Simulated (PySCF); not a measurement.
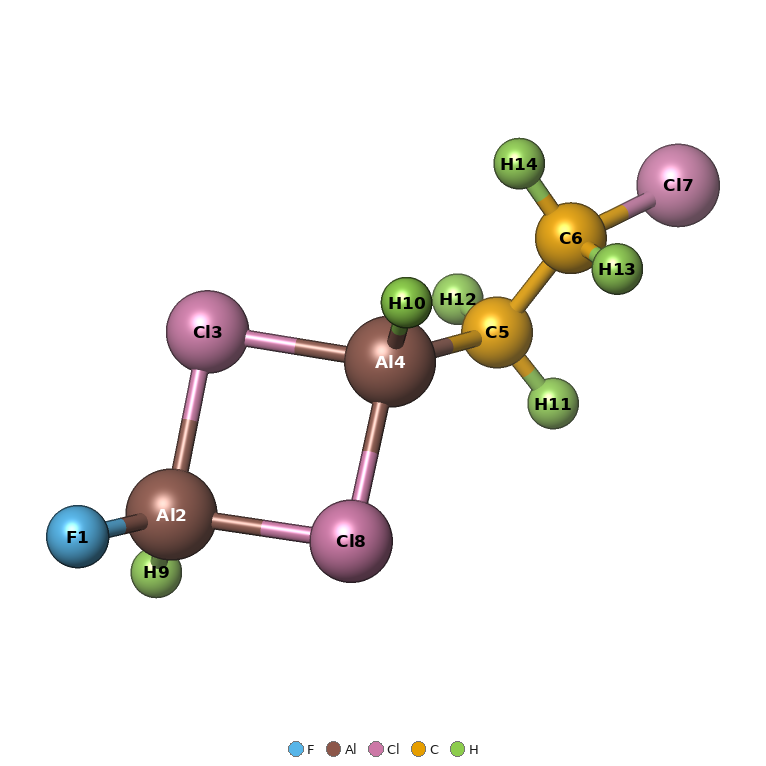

Computed geometry: GFN2-xTB optimisation. No frequency run is at hand to confirm it as a minimum. Electric field gradients from the ground-state density, PBE0/pcSseg-1 (PySCF 2.14.0), non-relativistic apart from any core potentials.

Give the largest field-gradient component, the quadrupole coupling constant and the asymmetry for 27Al at Al2 (Q = 146.6 mb), 35Cl at Cl3 (Q = −81.7 mb), 27Al at Al4 (Q = 146.6 mb), 35Cl at Cl7 (Q = −81.7 mb), 35Cl at Cl8 (Q = −81.7 mb).

```csv
atom,V_zz (a.u.),e²qQ/h (MHz),η
Al2,−0.750,−25.8,0.68
Cl3,−1.144,22.0,0.50
Al4,−0.945,−32.6,0.58
Cl7,3.840,−73.7,0.01
Cl8,−1.142,21.9,0.51
```

The geometry is semi-empirical. Around Al such bond lengths and angles can be off by a tenth of an ångström or more and by several degrees, and values that hang on the shape move with them.

Run time: the PBE0/pcSseg-1 NMR shielding run behind this (14 atoms in its input) took 65 s (wall time) on one thread of Arm Neoverse V1, with a peak memory of 0.89 GiB. The host was shared, so the time is rough.
